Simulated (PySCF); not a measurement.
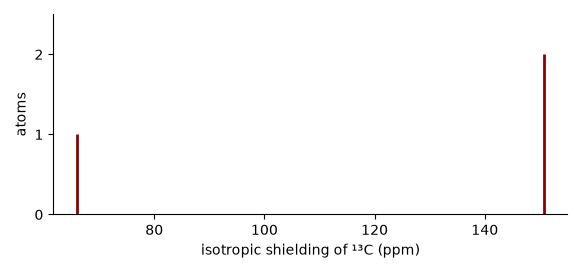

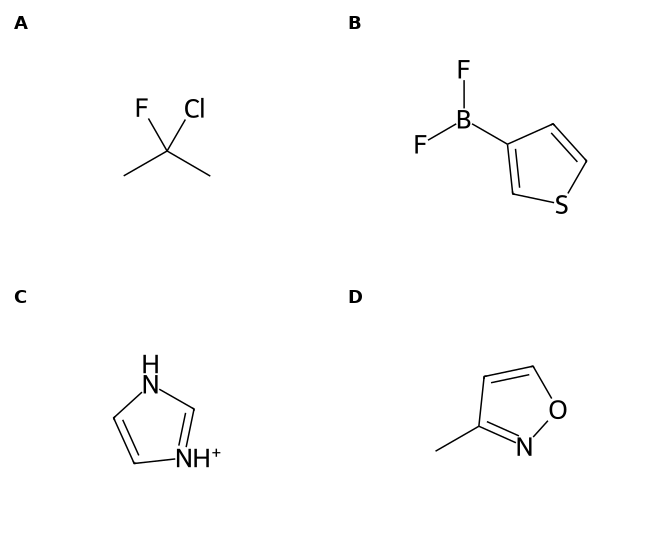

The sticks are computed shieldings of one of the molecules, for one fixed geometry (PBE0-D3(BJ)/def2-SVP) with near-equal lines merged to their mean. Low shielding means a high chemical shift. Method: GIAO PBE0/pcSseg-1 NMR shielding, non-relativistic, IEF-PCM cyclohexane (PySCF 2.14.0).

### Which molecule gives this pattern?

A, `CC(C)(F)Cl`. Its 3 C atoms give lines at 65.9, 150.8 (2 atoms) ppm.

Time and hardware: 4 timed runs behind this (PBE0/pcSseg-1 NMR shielding; inputs of 10 to 11 atoms) took 9.5 to 43 s of wall time each, on one thread (processor not recorded).
